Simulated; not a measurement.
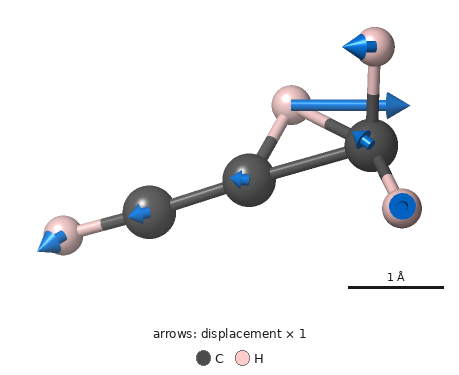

This is a relaxation of C3H4. The starting structure is drawn; blue arrows show the displacements, at their true length. The two geometries are superimposed by the best rigid fit.

Style: ball-and-stick. Shown at a tilt.

The run was meant to prepare an end point of a later path (hydrogen shift) calculation, from a guessed geometry; whether the relaxed structure still is that end point isn't judged here.

All numbers below come from RKS PBE0-D4/def2-TZVP. Settings: no spin polarisation; force threshold 0.02 eV/Å; at most 50 steps.

**Which element moves most?**

Hydrogen: up to 1.26 Å, against 0.27 Å for carbon.

**Describe the change and its energy.**

The energy falls by 4.789 eV in 11 geometry steps. Largest force component: 5.7 eV/Å at the start, 0.0012 eV/Å at the end. The largest move after the best rigid fit is that of an H atom, 1.26 Å. By element the largest moves are H 1.26 Å, C 0.27 Å. Some distances before and after: C–H 1.090 → 2.103 Å, C–H 1.465 → 1.092 Å, C–H 1.138 → 1.092 Å, C–H 1.032 → 1.064 Å. Bonds break: C–H (1.09 → 2.10 Å). Among the angles between lasting bonds that change: C–C–H 174.5° → 180.0°, C–C–C 177.7° → 180.0°, C–C–H 113.1° → 110.9°.

Run time: the PBE0-D4/def2-TZVP relaxation behind this (7 atoms in its input) took 18 s (wall time) on 2 threads of Intel Xeon at 2.8 GHz (Skylake/Cascade Lake), with a peak memory of 0.19 GiB. Launch command: `dft run input.yaml --threads 2 --pin off --max-ram 3072MiB --backend cpu --events-out ev --progress --plain --runs-dir out`. The host was shared, so the time is rough. The program was a development build.
